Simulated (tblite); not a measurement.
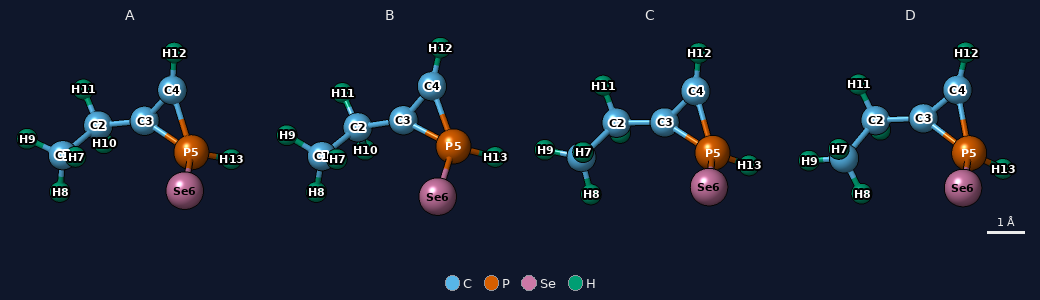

4 geometries from one relaxation of C4H7PSe, in shuffled order. A ball-and-stick model, seen from a free direction.

Theory: tblite, GFN2-xTB geometry optimisation, gas phase. 

**Order the frames from highest to lowest energy.**

B, A, C, D. They are steps 0, 34, 48, 89, at +0.945 eV, +0.105 eV, +0.046 eV relative to the last. The atom that moves furthest after the best rigid fit is H9 (0.92 Å). Largest moves by element: H 0.92 Å, Se 0.56 Å, P 0.24 Å, C 0.21 Å. Near-neighbour distances that change, for instance: P5–Se6 1.927 → 2.082 Å, C1–H9 1.128 → 1.087 Å, C4–H12 1.100 → 1.070 Å, C2–C3 1.499 → 1.470 Å. Bond angles that change, for instance: C3–P5–Se6 115.9° → 127.9°, C3–P5–H13 116.8° → 107.7°, C4–P5–Se6 135.3° → 126.9°. Groups turn about C1–C2 by about 55°, C2–C3 by about 25°. The energy falls by 0.945 eV in 89 geometry steps.
